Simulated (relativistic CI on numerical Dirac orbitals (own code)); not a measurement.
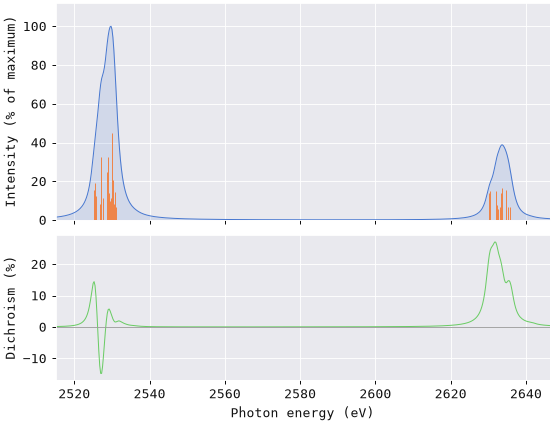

L₂,₃ X-ray absorption of Mo V (Mo⁴⁺), [Kr] 4d², in a field of D4h symmetry with 10Dq = 27,150, Ds = −860, Dt = 120 cm⁻¹. Sticks are the strongest transitions, on a scale of their own. Multiplet model: relativistic Dirac–Coulomb–Breit theory, one configuration a step, Slater integrals scaled by 0.8, 300 K, Voigt broadening (Lorentzian 2.4 eV, Gaussian 0.5 eV full widths), computed with a radial Dirac CI code. Dichroism is for the ground state at zero temperature, magnetised by an exchange field of 10 meV on Sz.

**Give the peaks, the centroid and the ground-state spin.**

The main maxima lie at 2529.7 eV (100) and 2633.7 eV (39), heights in % of the largest; the centroid is at 2558.9 eV. The lower edge holds 0.71 of the intensity (branching ratio, edges parted at 2584 eV), and the core spin-orbit splitting of the orbitals is 109 eV. The ground state has S = 1.00. The circular dichroism (Δm = −1 less Δm = +1) is largest at 2631.8 eV, 27 % of the isotropic maximum; its integrals over the lower and upper edge are 0.010 and 0.069 of the sum over the three polarisations. The magnetised ground state has ⟨Lz⟩ = 1.33 and ⟨Sz⟩ = −0.97.

Limits of the model: free-ion energies, so absolute edge positions are off by a few eV from solids.
